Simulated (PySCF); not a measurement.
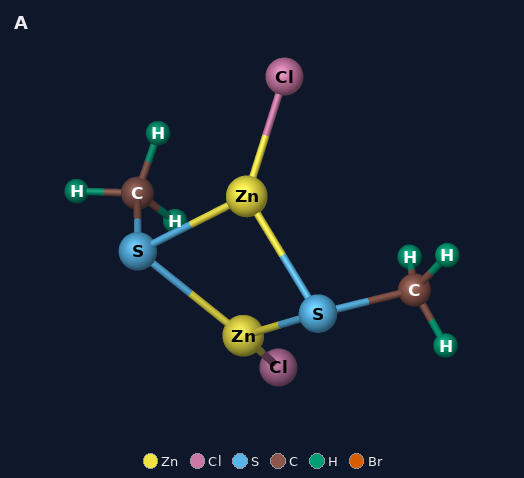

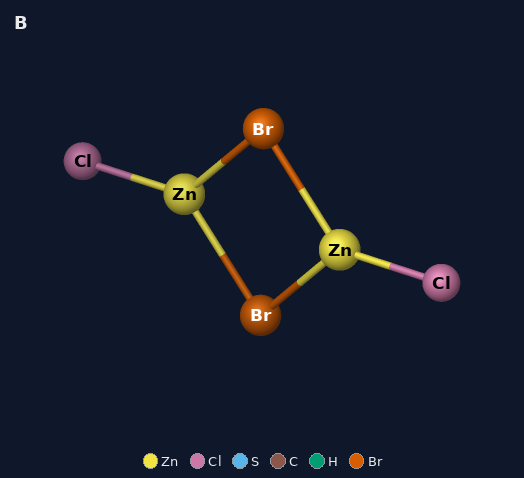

Two related species, optimised with PBE0-D3(BJ)/def2-SVP; properties computed with PySCF 2.14.0. Both: charge 0, singlet.

**What are A and B?**

A is (ClZn-mu-SMe)2, B is (ClZn-mu-Br)2.

Compare them. With B3LYP/def2-SVPD: dipole moment (D), HOMO–LUMO gap (eV), HOMO energy (Kohn–Sham orbital) (eV), lowest vertical singlet excitation (eV), mean static polarisability (bohr³).

```csv
quantity,A,B
dipole moment (D),1.91,0.01
HOMO–LUMO gap (eV),5.60,6.30
HOMO energy (Kohn–Sham orbital) (eV),−7.57,−8.61
lowest vertical singlet excitation (eV),4.69,5.36
mean static polarisability (bohr³),141.3,116.8
```

Each is one conformer, and no frequency run is at hand to confirm it as a minimum.

Timing: 4 timed runs behind this (inputs of 6 to 14 atoms) took 2.7 to 15 min of wall time each, on one thread of Arm Neoverse V2 or Intel Xeon at 2.5 GHz. The hosts were shared, so the times are rough.
